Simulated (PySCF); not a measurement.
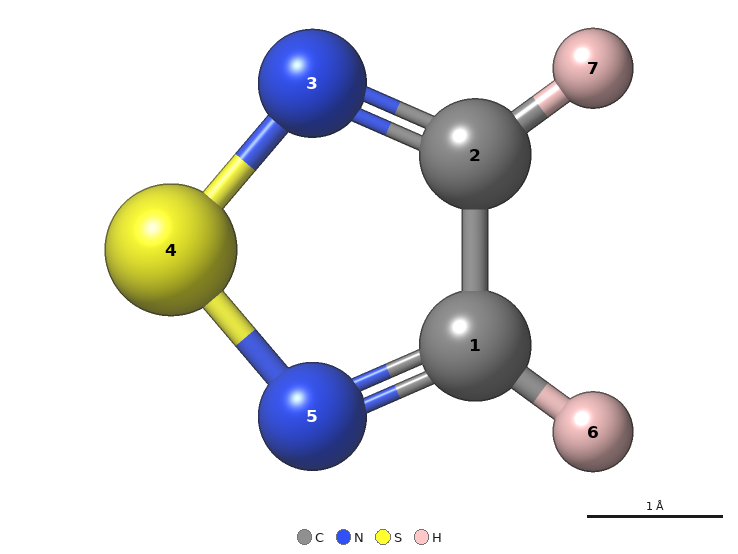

Orthographic view. Atoms fade into the background with distance from the viewer. Computed geometry: PBE0-D3(BJ)/def2-TZVP optimisation. No frequency run is at hand to confirm it as a minimum.

Write a MOL file (V2000) with the atoms in numerical order, bonds sorted by atom number with the orders drawn, and coordinates in the frame of the picture: x right, y up, z towards the viewer, origin at the mean position.

```
C2H2N2S
                    3D

  7  7  0  0  0  0  0  0  0  0999 V2000
    0.4200   -0.7100    0.0000 C   0  0  0  0  0  0  0  0  0  0  0  0
    0.4200    0.7100    0.0200 C   0  0  0  0  0  0  0  0  0  0  0  0
   -0.7900    1.2300   -0.0100 N   0  0  0  0  0  0  0  0  0  0  0  0
   -1.8400    0.0000   -0.0600 S   0  0  0  0  0  0  0  0  0  0  0  0
   -0.7900   -1.2300   -0.0400 N   0  0  0  0  0  0  0  0  0  0  0  0
    1.2900   -1.3500    0.0300 H   0  0  0  0  0  0  0  0  0  0  0  0
    1.2900    1.3500    0.0600 H   0  0  0  0  0  0  0  0  0  0  0  0
  1  2  1  0
  1  5  2  0
  1  6  1  0
  2  3  2  0
  2  7  1  0
  3  4  1  0
  4  5  1  0
M  END
```

Time and hardware: the PBE0-D3(BJ)/def2-TZVP geometry optimisation behind this (7 atoms in its input) needed 80 s of wall time on one thread of Arm Neoverse V1, with a peak memory of 0.71 GiB. The host was shared, so the time is rough.
